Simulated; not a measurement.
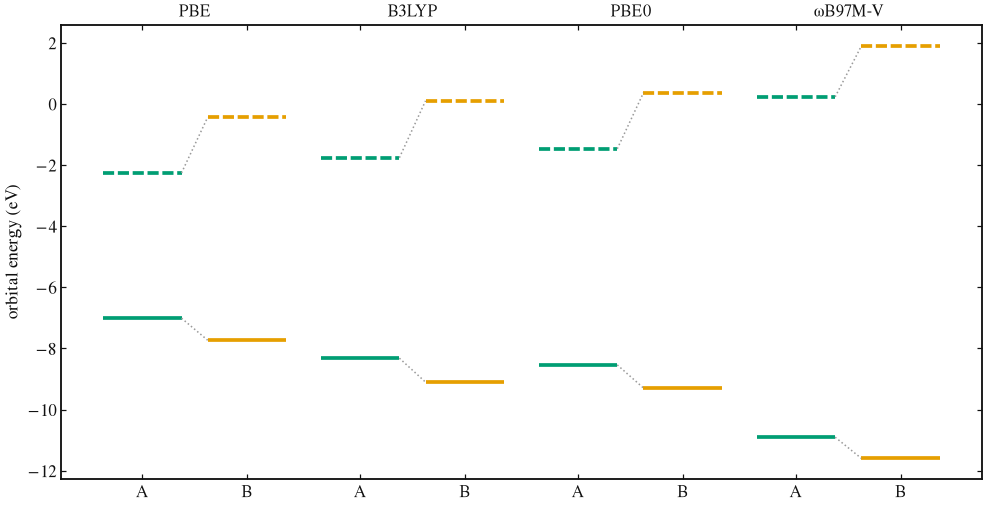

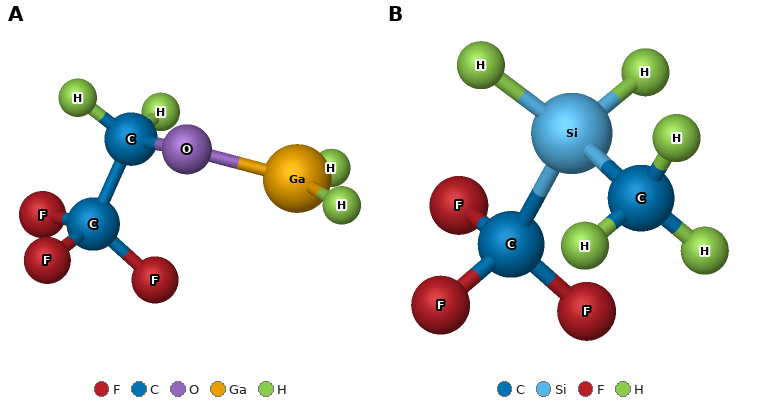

One change: A, C₂H₄F₃GaO (SMILES FC(F)(F)C[O][GaH2]), becomes B, C₂H₅F₃Si (SMILES C[SiH2]C(F)(F)F). CH₄GaO (bound through C) on C is replaced by CH₅Si (bound through Si). HOMO (solid) and LUMO (dashed) computed in def2-TZVPP at PBE0-D4/def2-TZVP geometries, both minima by their frequencies, gas phase. Empty levels above zero depend strongly on the basis.

Question: What does the change do to HOMO and LUMO?

Answer: PBE: the HOMO falls by 0.72 eV, the LUMO rises by 1.82 eV, and the separation goes from 4.75 to 7.29 eV. B3LYP: the HOMO falls by 0.78 eV, the LUMO rises by 1.86 eV, and the separation goes from 6.56 to 9.20 eV. PBE0: the HOMO falls by 0.76 eV, the LUMO rises by 1.83 eV, and the separation goes from 7.07 to 9.66 eV. ωB97M-V: the HOMO falls by 0.69 eV, the LUMO rises by 1.66 eV, and the separation goes from 11.14 to 13.49 eV.

Question: Do the functionals agree on the effect?

Answer: They agree on the direction for both levels; the HOMO shift lies between −0.78 and −0.69 eV and the LUMO shift between 1.66 and 1.86 eV, while the separations themselves differ by up to 6.4 eV between functionals.

Note: one conformer of each flexible molecule.
